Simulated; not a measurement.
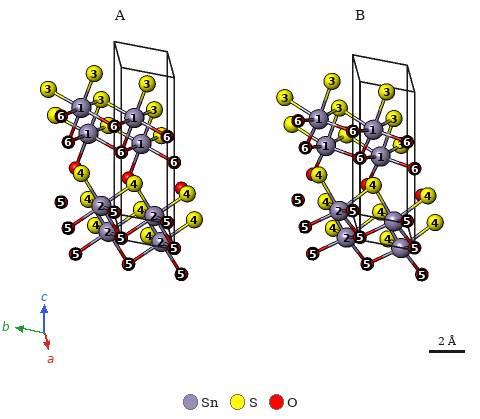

Two geometries of a crystal of SnSO (a generated structure, set up in P6_3mc) (coarse preliminary run), drawn at one scale. One is the start of a relaxation, the other its converged end. The picture is a ball-and-stick view of the cell of the calculation, repeated 2 × 2 × 1 with one cell outlined, seen from a free direction.

All numbers below come from DFT LDA, scalar-relativistic, plane waves, PAW. (plane-wave cutoff 420 eV; k-point mesh 9 × 9 × 2; occupations gaussian; smearing width 0.1 eV; no spin polarisation; cell and atoms relaxed; force threshold 0.05 eV/Å; at most 80 steps)

Which one is relaxed?

Structure B is the relaxed one. The largest moves relative to the cell, 0.21 Å, are those of Sn1 and Sn2. Sn2 goes along −c. Largest moves by element: Sn 0.21 Å, S 0.11 Å, O 0.10 Å. Cell: a = b 3.306 → 3.407 Å (+3.1 %), c 11.097 → 10.221 Å (−7.9 %). Volume −2.2 %. Among the contacts that change: Sn1–S3 2.317 → 2.489 Å, Sn1–O6 2.317 → 2.165 Å. Bond angles that change, for instance: S3–Sn1–O6 180.0° → 166.9°, O6–Sn1–O6 91.0° → 103.8°, Sn1–O6–Sn1 91.0° → 103.8°. The space group stays P6_3mc (No. 186). The energy falls by 343 meV per atom in 5 accepted moves (6 points after the start). Largest force component: 6.5 eV/Å at the start, 0.0065 eV/Å at the end. The pressure goes from 8.47 to −0.03 GPa. At 1 point the geometry stayed and the basis and grid were re-selected for the new cell (energy shift of 0.4 meV per atom at most each time).

Timing: the LDA cell relaxation behind this (6 atoms in its input) took 33 s of wall time on 2 threads (processor not recorded). The program was a development build.
